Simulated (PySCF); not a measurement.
**Geometry relaxation of GeH4O4**

- system: GeH4O4, SMILES [OH][Ge]([OH])([OH])[OH]
- method: PBE0-D3(BJ)/def2-SVP geometry optimisation, gas phase (PySCF 2.14.0)

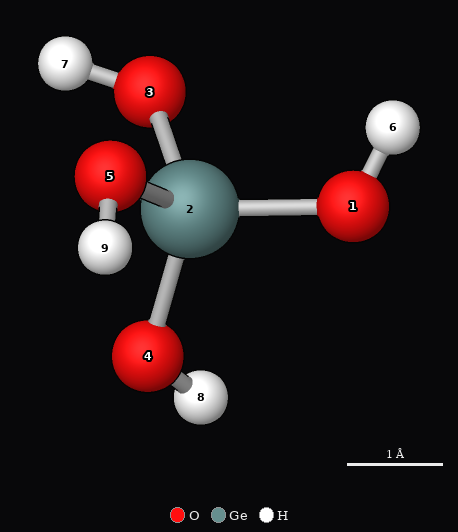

The structure as given in the input (ball-and-stick view, seen at a tilt; atoms are numbered from 1 in the order of the input). Sticks mark near contacts.

## Key numbers

| quantity | value |
| --- | --- |
| outcome | converged |
| total energy | −2379.338169 hartree |
| dipole moment | 0.05 D |
| point group | S4 |
| hardware | 1 CPU thread, shared host |
| wall time | 58 s |
| peak memory | 0.55 GiB |

## Input file
```
{"job": {"xc": "PBE0", "basis": "def2-SVP", "d3": "d3bj", "grid": 2, "kind": "geom", "shake": 0.01}, "charge": 0, "multiplicity": 1}
O      1.085717     1.190262     0.599560
Ge    -0.003941    -0.004070    -0.002324
O      0.798856    -1.509474     0.140691
O     -1.421936     0.102710     0.907902
O     -0.425007     0.184467    -1.668233
H      1.980766     1.119325     0.354676
H      0.466567    -2.231585    -0.359691
H     -1.336331     0.279488     1.839950
H     -1.100442     0.845729    -1.821080
```

The first line tells a small driver script what to run in PySCF; the rest is the geometry in Å.

Launch command:
```bash
OMP_NUM_THREADS=1 python <driver script> task.json out
```

## What the program printed
```
step   0  E = -2379.33096478  max force = 0.039156
step   1  E = -2379.33655528  max force = 0.015238
step   2  E = -2379.33792360  max force = 0.004984
step   3  E = -2379.33803528  max force = 0.000927
step   4  E = -2379.33807022  max force = 0.000715
step   5  E = -2379.33809097  max force = 0.000894
step   6  E = -2379.33812087  max force = 0.000956
step   7  E = -2379.33815016  max force = 0.000643
step   8  E = -2379.33816552  max force = 0.000320
step   9  E = -2379.33816881  max force = 0.000073
optimisation converged
```

## Trajectory as extended XYZ (Å, eV, eV/Å), 10 frames, from step=0 to step=9
```
9
Properties=species:S:1:pos:R:3:forces:R:3 step=0 energy=-64744.89335
O     1.0857    1.1903    0.5996   -1.2887   0.9016   0.9172
Ge   -0.0039   -0.0041   -0.0023    1.0002   0.1615  -0.7210
O     0.7989   -1.5095    0.1407    1.2358  -0.2384   0.8388
O    -1.4219    0.1027    0.9079   -2.0135   0.1243   0.6260
O    -0.4250    0.1845   -1.6682   -0.0725  -0.0913  -0.7902
H     1.9808    1.1193    0.3547    1.7415  -0.2575  -0.5466
H     0.4666   -2.2316   -0.3597   -0.5281  -0.9050  -0.7347
H    -1.3363    0.2795    1.8399    0.1336   0.1089   0.4614
H    -1.1004    0.8457   -1.8211   -0.2082   0.1960  -0.0508
9
Properties=species:S:1:pos:R:3:forces:R:3 step=1 energy=-64745.04548
O     0.9505    1.2218    0.6644   -0.3223  -0.3941  -0.2293
Ge   -0.1319   -0.0236    0.0106   -0.2822  -0.1121   0.2256
O     0.7315   -1.5749    0.1560   -0.3502   0.6223  -0.0745
O    -1.6539    0.1009    0.9476    0.7835  -0.0769  -0.5396
O    -0.5784    0.1553   -1.6994    0.1668  -0.0711   0.5702
H     1.8646    1.0662    0.3982   -0.0094  -0.0123   0.0183
H     0.3286   -2.2502   -0.4033    0.0082   0.0284  -0.0052
H    -1.4688    0.3152    1.8692    0.0209   0.0203   0.0243
H    -1.2825    0.8057   -1.8069   -0.0152  -0.0046   0.0103
9
Properties=species:S:1:pos:R:3:forces:R:3 step=2 energy=-64745.08271
O     0.9370    1.2095    0.6606    0.0064  -0.0554  -0.0595
Ge   -0.1340   -0.0239    0.0131   -0.1502  -0.0429   0.1235
O     0.7227   -1.5538    0.1560   -0.0931   0.0825  -0.0428
O    -1.6368    0.1000    0.9310    0.2563  -0.0110  -0.0935
O    -0.5725    0.1478   -1.6800   -0.0096   0.0318   0.0627
H     1.8524    1.0481    0.4027   -0.0022   0.0197   0.0378
H     0.3245   -2.2256   -0.4103    0.0416  -0.0121   0.0065
H    -1.4518    0.3216    1.8515   -0.0491   0.0113   0.0000
H    -1.2818    0.7926   -1.7881    0.0000  -0.0238  -0.0347
9
Properties=species:S:1:pos:R:3:forces:R:3 step=3 energy=-64745.08575
O     0.9387    1.2049    0.6601    0.0293   0.0014  -0.0243
Ge   -0.1357   -0.0240    0.0149   -0.0312   0.0007   0.0163
O     0.7188   -1.5509    0.1521   -0.0222  -0.0239  -0.0155
O    -1.6295    0.1036    0.9305    0.0476   0.0017   0.0297
O    -0.5762    0.1473   -1.6758   -0.0144   0.0275  -0.0052
H     1.8565    1.0429    0.4130   -0.0053   0.0038   0.0246
H     0.3310   -2.2250   -0.4180    0.0282   0.0001   0.0010
H    -1.4545    0.3316    1.8513   -0.0340   0.0081  -0.0127
H    -1.2894    0.7861   -1.7917    0.0020  -0.0194  -0.0139
9
Properties=species:S:1:pos:R:3:forces:R:3 step=4 energy=-64745.08670
O     0.9423    1.2018    0.6592    0.0103   0.0161  -0.0102
Ge   -0.1368   -0.0238    0.0159    0.0196   0.0086  -0.0184
O     0.7169   -1.5510    0.1484   -0.0001  -0.0292   0.0082
O    -1.6264    0.1081    0.9332   -0.0276  -0.0034   0.0368
O    -0.5799    0.1473   -1.6741   -0.0006   0.0111  -0.0100
H     1.8619    1.0357    0.4230   -0.0003  -0.0107   0.0114
H     0.3395   -2.2254   -0.4278    0.0098   0.0066  -0.0097
H    -1.4605    0.3439    1.8533   -0.0058   0.0089  -0.0096
H    -1.2973    0.7799   -1.7947   -0.0052  -0.0080   0.0015
9
Properties=species:S:1:pos:R:3:forces:R:3 step=5 energy=-64745.08727
O     0.9459    1.1993    0.6581   -0.0051   0.0205  -0.0032
Ge   -0.1374   -0.0235    0.0167    0.0303   0.0056  -0.0213
O     0.7154   -1.5518    0.1459    0.0057  -0.0162   0.0224
O    -1.6252    0.1125    0.9358   -0.0460  -0.0108   0.0149
O    -0.5830    0.1472   -1.6729    0.0079   0.0014  -0.0088
H     1.8667    1.0246    0.4339    0.0049  -0.0176   0.0037
H     0.3481   -2.2232   -0.4398   -0.0024   0.0075  -0.0168
H    -1.4645    0.3587    1.8536    0.0140   0.0106  -0.0004
H    -1.3062    0.7726   -1.7949   -0.0094  -0.0010   0.0094
9
Properties=species:S:1:pos:R:3:forces:R:3 step=6 energy=-64745.08808
O     0.9521    1.1954    0.6563   -0.0187   0.0211   0.0024
Ge   -0.1382   -0.0230    0.0175    0.0291  -0.0001  -0.0158
O     0.7119   -1.5536    0.1429    0.0072   0.0008   0.0330
O    -1.6241    0.1203    0.9392   -0.0492  -0.0185  -0.0136
O    -0.5882    0.1467   -1.6712    0.0161  -0.0067  -0.0077
H     1.8742    1.0007    0.4557    0.0090  -0.0205  -0.0030
H     0.3624   -2.2157   -0.4636   -0.0133   0.0069  -0.0211
H    -1.4672    0.3876    1.8515    0.0316   0.0115   0.0103
H    -1.3232    0.7580   -1.7921   -0.0119   0.0055   0.0155
9
Properties=species:S:1:pos:R:3:forces:R:3 step=7 energy=-64745.08888
O     0.9591    1.1906    0.6542   -0.0208   0.0148   0.0032
Ge   -0.1389   -0.0224    0.0179    0.0146  -0.0038  -0.0061
O     0.7059   -1.5567    0.1409    0.0036   0.0108   0.0300
O    -1.6232    0.1294    0.9423   -0.0326  -0.0194  -0.0263
O    -0.5935    0.1464   -1.6698    0.0184  -0.0074  -0.0056
H     1.8813    0.9686    0.4840    0.0089  -0.0151  -0.0052
H     0.3773   -2.2034   -0.4933   -0.0157   0.0038  -0.0173
H    -1.4645    0.4238    1.8458    0.0331   0.0091   0.0128
H    -1.3438    0.7400   -1.7857   -0.0095   0.0073   0.0145
9
Properties=species:S:1:pos:R:3:forces:R:3 step=8 energy=-64745.08929
O     0.9627    1.1879    0.6531   -0.0103   0.0035   0.0003
Ge   -0.1393   -0.0222    0.0174    0.0007  -0.0038   0.0007
O     0.7003   -1.5595    0.1412   -0.0019   0.0085   0.0131
O    -1.6230    0.1343    0.9432   -0.0087  -0.0103  -0.0159
O    -0.5953    0.1470   -1.6700    0.0116  -0.0019  -0.0023
H     1.8838    0.9479    0.5018    0.0043  -0.0047  -0.0026
H     0.3828   -2.1944   -0.5108   -0.0082   0.0003  -0.0066
H    -1.4574    0.4452    1.8403    0.0165   0.0042   0.0069
H    -1.3549    0.7302   -1.7798   -0.0039   0.0041   0.0064
9
Properties=species:S:1:pos:R:3:forces:R:3 step=9 energy=-64745.08938
O     0.9627    1.1872    0.6532   -0.0010  -0.0025  -0.0009
Ge   -0.1395   -0.0224    0.0169   -0.0023  -0.0018   0.0011
O     0.6974   -1.5609    0.1423   -0.0037   0.0020   0.0006
O    -1.6232    0.1348    0.9428    0.0016  -0.0018  -0.0023
O    -0.5939    0.1482   -1.6707    0.0037   0.0019  -0.0002
H     1.8836    0.9438    0.5046    0.0007   0.0009   0.0001
H     0.3799   -2.1928   -0.5129   -0.0014  -0.0009   0.0002
H    -1.4525    0.4480    1.8384    0.0025   0.0013   0.0011
H    -1.3548    0.7304   -1.7782    0.0000   0.0008   0.0003
```

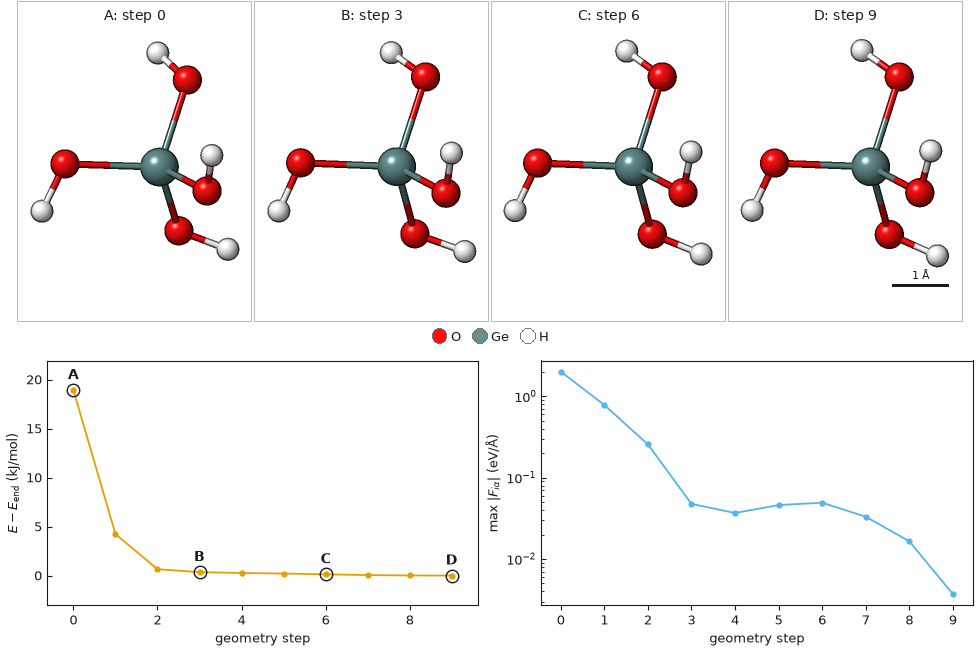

Frames of the relaxation (ball-and-stick view, seen at a tilt) above the curves, on which the letters mark them (steps are counted from 0).

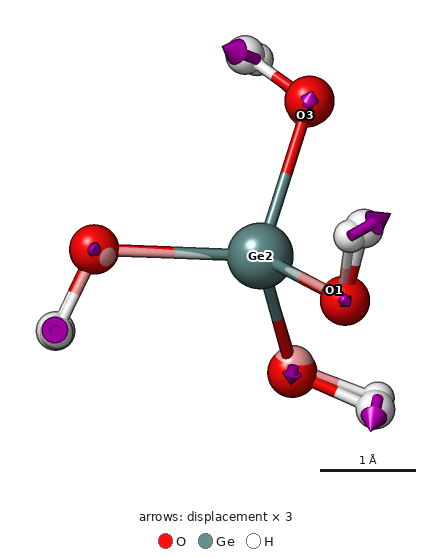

Start (faint) and end (solid) with the displacements as pink arrows, magnified 3 times (ball-and-stick view, seen at a tilt). The two geometries are laid on each other by the best rigid fit. The largest moves after the best rigid fit, 0.19 Å, are those of H6 and H7. By element the largest moves are H 0.19 Å, O 0.07 Å, Ge 0.01 Å. Among the contacts that change: Ge2–O4 1.688 → 1.756 Å, Ge2–O3 1.712 → 1.756 Å, O1–H6 0.931 → 0.964 Å, Ge2–O5 1.729 → 1.756 Å. Among the angles that change: Ge2–O4–H8 117.6° → 111.7°. Over 9 geometry steps the energy falls by 18.9 kJ/mol. The largest force component goes from 2 to 0.0037 eV/Å. (Atoms are counted from 1 in the order of the input.)

Hardware used: one thread of Arm Neoverse V1. The machine was shared with other jobs.
